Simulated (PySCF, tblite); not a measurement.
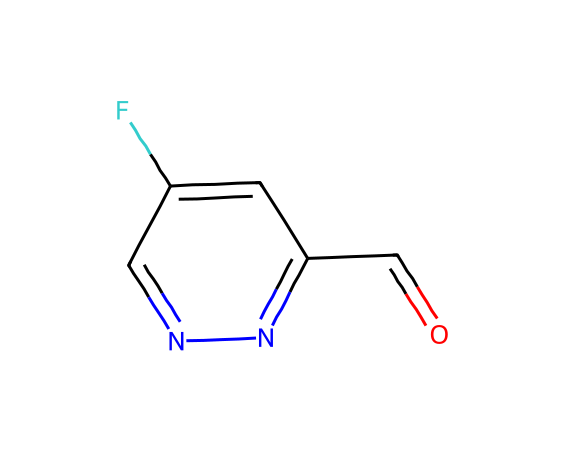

A structural formula.

> Give its SMILES.

O=Cc1cc(F)cnn1

> What is the molecular formula?

C5H3FN2O.

> An optimisation with GFN2-xTB gave a structure of which point group?

Cs. Other conformers may differ.

The parts below concern this one geometry. Atoms keep their numbers from picture to picture. Computed geometry: GFN2-xTB optimisation. A GFN2-xTB frequency run at this geometry shows a minimum.

### Shape

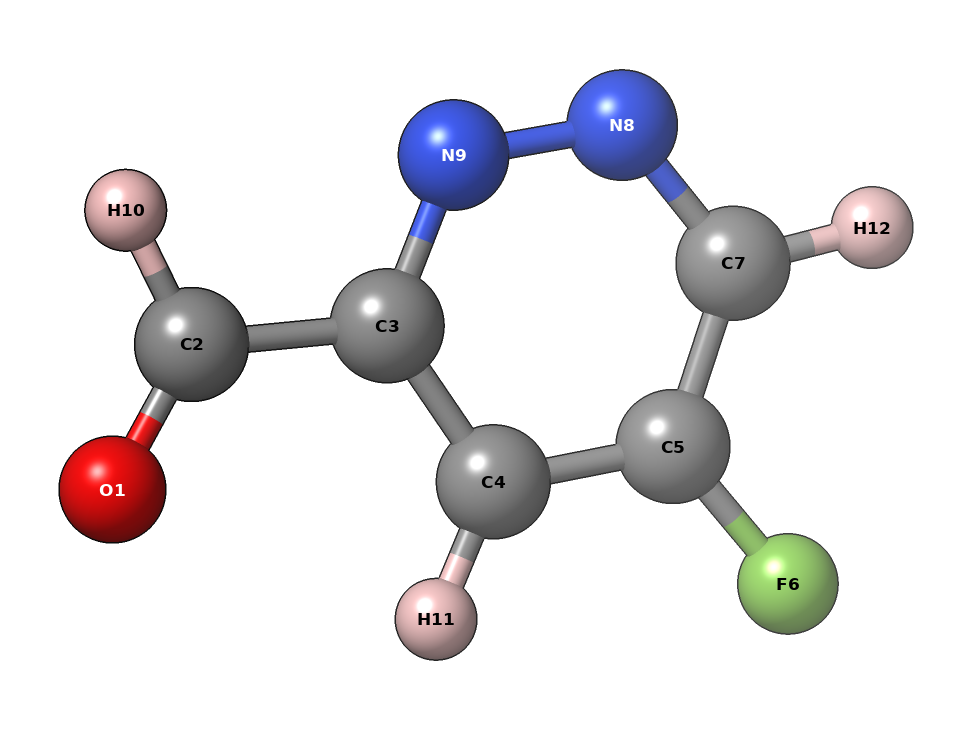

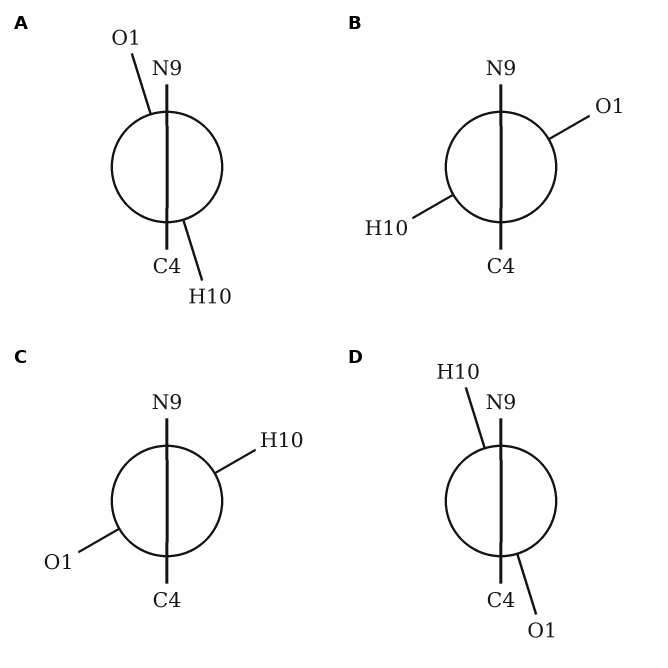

Atoms fade into the background with distance from the viewer. Bonds that would overlap in a projection are set slightly apart. A GFN2-xTB frequency run at this geometry shows a minimum.

> Which Newman projection shows the view along C3–C2, with C3 in front?

D. The torsion angle N9–C3–C2–O1 is 180°, antiperiplanar (anti).

### NMR shielding

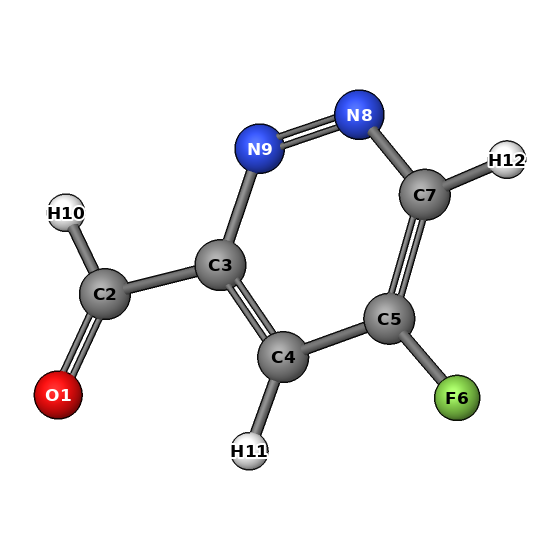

The questions are on isotropic NMR shieldings of the H atoms. A GFN2-xTB frequency run at this geometry shows a minimum. Method: GIAO PBE0/pcSseg-1 NMR shielding, non-relativistic, gas phase (PySCF 2.14.0).

List the isotropic NMR shieldings of the H atoms.

| atom | σ (ppm) |
| --- | --- |
| H10 | 21.01 |
| H11 | 23.71 |
| H12 | 22.04 |

### Bond orders

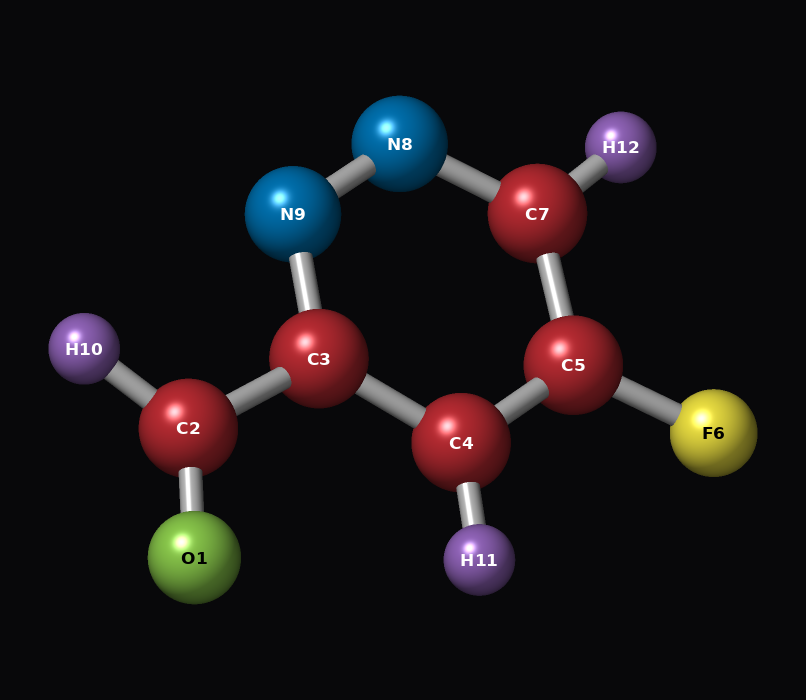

Every bond is drawn as one stick. A GFN2-xTB frequency run at this geometry shows a minimum. Level of theory: PBE0/pcSseg-1 (PySCF 2.14.0).

List the Mayer bond orders of O1–C2, C2–C3, C2–H10, C3–C4, C3–N9, C4–C5, C4–H11, C5–F6, C5–C7, C7–N8, C7–H12, N8–N9.

| bond | Mayer order | length (Å) |
| --- | --- | --- |
| O1–C2 | 2.02 | 1.200 |
| C2–C3 | 0.97 | 1.484 |
| C2–H10 | 0.94 | 1.102 |
| C3–C4 | 1.23 | 1.401 |
| C3–N9 | 1.45 | 1.327 |
| C4–C5 | 1.45 | 1.379 |
| C4–H11 | 0.96 | 1.079 |
| C5–F6 | 0.95 | 1.336 |
| C5–C7 | 1.30 | 1.396 |
| C7–N8 | 1.49 | 1.320 |
| C7–H12 | 0.95 | 1.080 |
| N8–N9 | 1.35 | 1.291 |

### Ring current

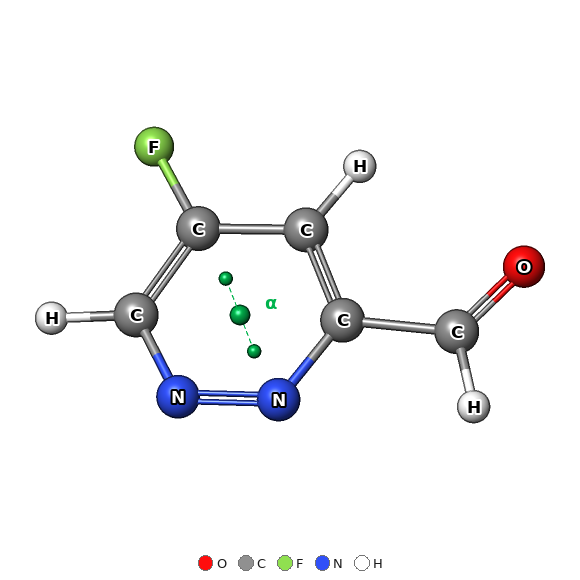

The small points mark where nucleus-independent chemical shifts (NICS) were computed: at the centre of each lettered ring and 1 Å above and below it. A GFN2-xTB frequency run at this geometry shows a minimum. Level of theory: GIAO PBE0/pcSseg-1 NMR shielding, non-relativistic, gas phase (PySCF 2.14.0).

Give NICS(0), NICS(1) and the out-of-plane component NICS(1)zz for each ring (means of the two sides).

```
ring  members  NICS(0)  NICS(1)  NICS(1)zz
   α     C4N2     −7.5    −11.7      −27.7
```

Values in ppm.

> What do the values say about the ring currents?

Ring α: diatropic, as in an aromatic ring. NICS is one index among several.

Wall times with 12 atoms in the input: PBE0/pcSseg-1 NMR shielding in PySCF, 26 s, on one thread of Arm Neoverse V1. The times give a sense of scale. The hosts were shared, so the times are rough.
